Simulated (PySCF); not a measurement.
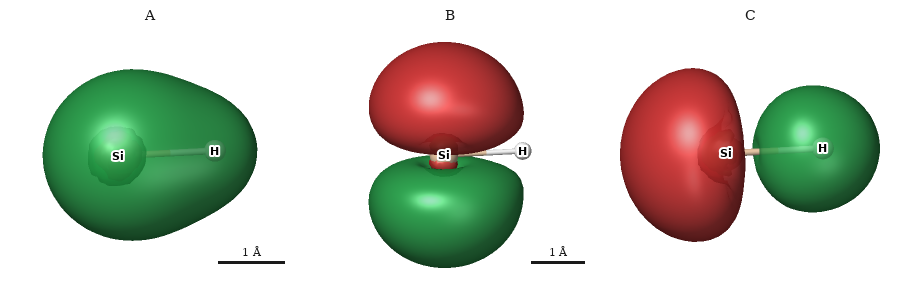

Figure. SiH (charge +1). Three frontier orbitals, each drawn at the value that holds 80 % of its norm (green and red are the two phases), in no order; of a degenerate pair one member is drawn.

Method: PBE0/jorge-DZP-DKH, spin-free X2C-1e, Gaussian nucleus, at a bond length of 1.533 Å in PySCF.

### Label each orbital by symmetry, say whether it is occupied, and order them by energy.

Orbital A: σ, occupied, −21.43 eV; mainly on Si (80 %).
Orbital C: σ, occupied, −15.37 eV; mainly on Si (70 %).
Orbital B: π, empty, −10.53 eV; almost wholly on Si.
